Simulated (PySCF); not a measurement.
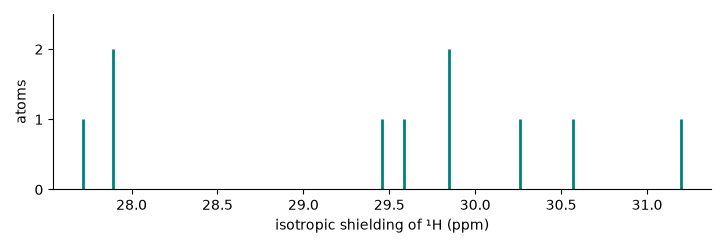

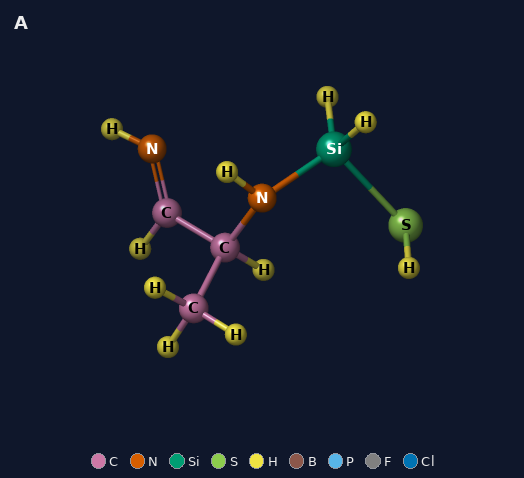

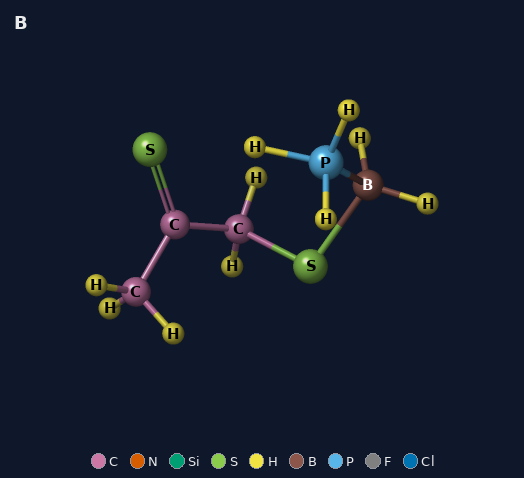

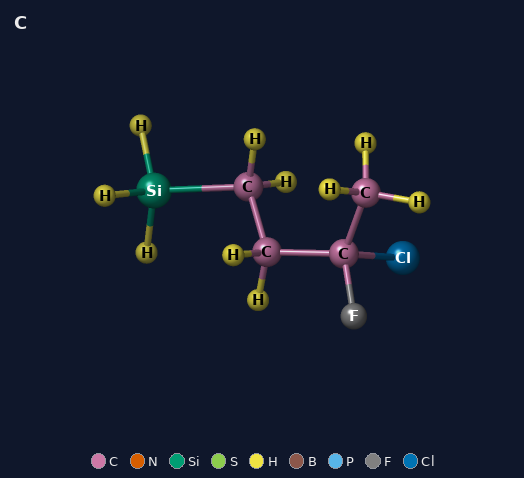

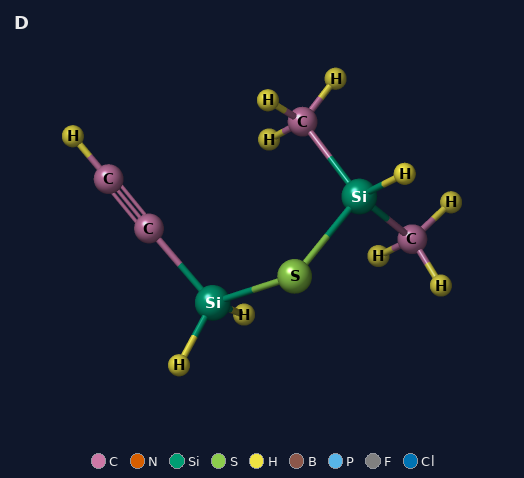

The sticks are computed shieldings of one of the molecules, for one fixed geometry (GFN2-xTB) with near-equal lines merged to their mean. Low shielding means a high chemical shift. Method: GIAO PBE0/pcSseg-1 NMR shielding, non-relativistic, gas phase (PySCF 2.14.0).

### Match the spectrum to a structure.

C, `C[C@](F)(Cl)CC[SiH3]`. Its 10 H atoms give lines at 27.72, 27.89 (2 atoms), 29.46, 29.58, 29.85 (2 atoms), 30.26, 30.57, 31.20 ppm.

The geometry is semi-empirical. Around B, P, Si such bond lengths and angles can be off by a tenth of an ångström or more and by several degrees, and values that hang on the shape move with them.

Run times: 4 timed runs behind this (PBE0/pcSseg-1 NMR shielding; inputs of 17 atoms) took 59 to 67 s of wall time each, on one thread of Arm Neoverse N1. The hosts were shared with other jobs, which can slow a run.
